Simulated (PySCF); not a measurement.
**C₂H₁₁FSSi₄: density, localisation and related maps**

The calculation's input:

```
{"job": {"kind": "nmr", "xc": "PBE0", "basis": "pcSseg-1"}, "charge": 0, "multiplicity": 1}
F     -1.436774     1.484836     0.901462
C     -1.486335     0.108317     0.668672
Si    -2.885113    -0.222435    -0.607754
C     -0.091897    -0.379048     0.299349
Si     0.692680     0.485819    -1.228368
Si     2.957330     0.116589    -0.903420
S      3.063427    -0.640561     1.128933
Si     1.068261    -0.236899     1.814308
H     -1.775059    -0.318970     1.640045
H     -2.912167    -1.668539    -0.834794
H     -4.136470     0.236070    -0.008661
H     -2.586259     0.512668    -1.833020
H     -0.188186    -1.443634     0.060257
H      0.318934     1.901875    -1.222093
H      0.149214    -0.124825    -2.450968
H      3.833339     1.286297    -0.926077
H      3.600517    -0.928876    -1.694029
H      0.776403    -1.264602     2.806966
H      1.028350     1.105168     2.381732
```

Launched as:

```sh
OMP_NUM_THREADS=1 python probes_run.py task.json out
```

Geometry: GFN2-xTB.

Computed with PySCF 2.14.0, PBE0/pcSseg-1, SCF density, gas phase, non-relativistic.

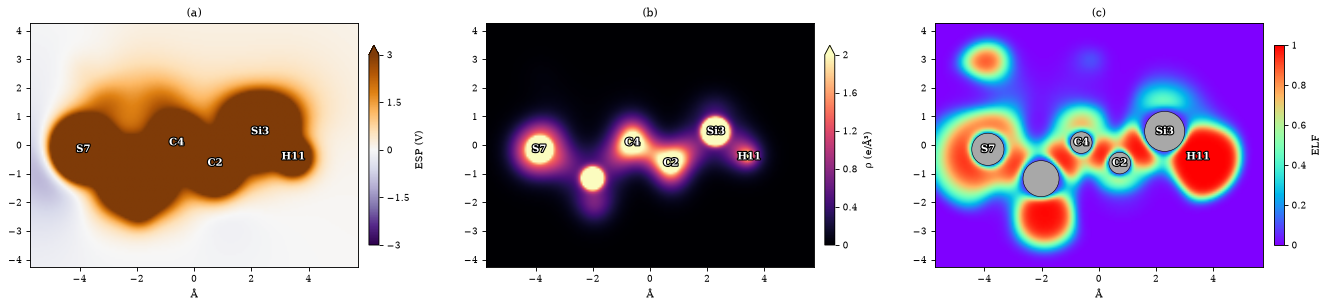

Figure 1. (a) molecular electrostatic potential; (b) total electron density; (c) electron localisation function on the plane of atoms Si3, C2 and C4. Grey discs cover the atomic cores in the ELF map.

**What does the map show?**

Atoms in the plane: C, Si, S and H.
C–C (1.52 Å): ρ at the midpoint is about 1.6 e/Å³; the ELF peaks at about 0.95 between the atoms, as expected for localised, covalent bonding.
C–Si (1.92 Å): ρ at the midpoint is about 0.93 e/Å³; the ELF peaks at about 1 between the atoms; a shared electron pair.
Si–H (1.46 Å): ρ is about 0.82 e/Å³ halfway; the ELF climbs to about 1 towards the hydrogen, as it does in any bond to H.
The ELF also peaks beside S7, away from the bonds: lone-pair regions.
In this plane, outside the dense part of the molecule, the potential is most negative (−1.0 V) near S7.

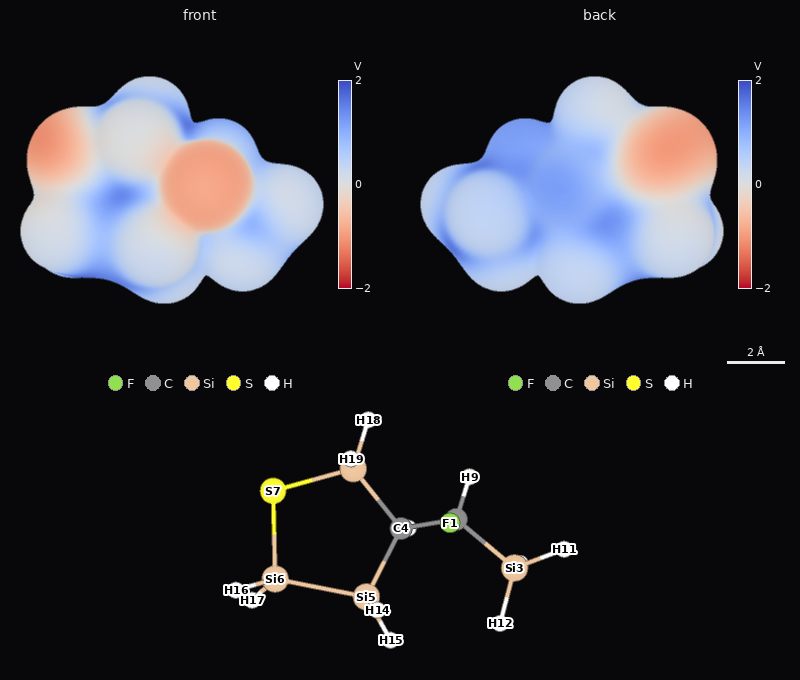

Figure 2. The molecular electrostatic potential painted on the density surface at 0.002 e/bohr³, seen from the front and from behind; red is negative and blue positive. The bare structure is drawn below in the same view.

**Describe the electrostatic potential map.**

The most negative region (about −1.0 V) lies over S7, the most positive (about +1.5 V) over Si3, Si6 and Si8.

Cost: the PBE0/pcSseg-1 NMR shielding run behind this (19 atoms in its input) took 59 s on one thread of Arm Neoverse V2, with a peak memory of 1 GiB. The host was shared, so the time is rough.
